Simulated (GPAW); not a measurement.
# Electron bands of InAs

A single layer of InAs with a hexagonal cell, 0.7 Å from its lowest to its highest nuclei, a = 4.350 Å in the plane. These bands were computed with PBE in GPAW (a plane-wave cutoff of 450 eV). Dots are the computed points. Zero is the top of the valence band.

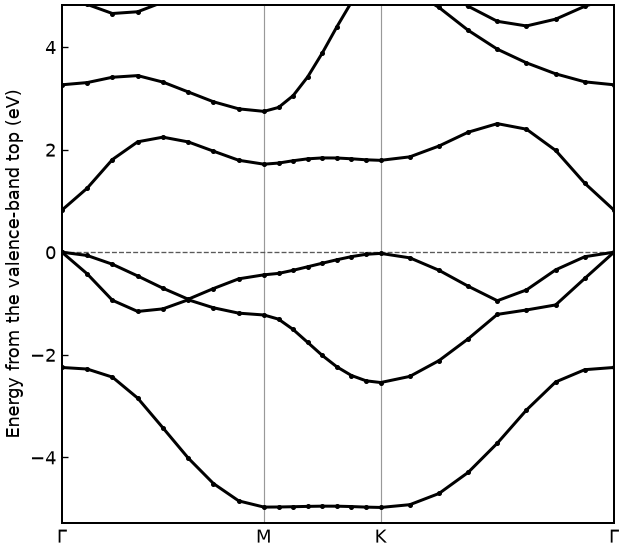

**Where on the path is the highest filled state?** At Γ.

**Where does the lowest empty state lie?** At Γ.

**Is the gap on this path direct, and how large is it?** Direct, 0.82 eV.

Spin–orbit coupling is left out.

Wall times in the study that this comes from, which may hold more runs than are used here (GPAW, PBE, InAs, 2 atoms, cutoff 450 eV), all on 4 MPI ranks of Arm Neoverse V1, shared host:

| run | k-mesh | wall time |
| --- | --- | --- |
| SCF | 9×9×1 | 7 s |
| bands | – | 11 s |

Each time is that of one step. Some steps read the files of earlier runs, which need not all be listed here.
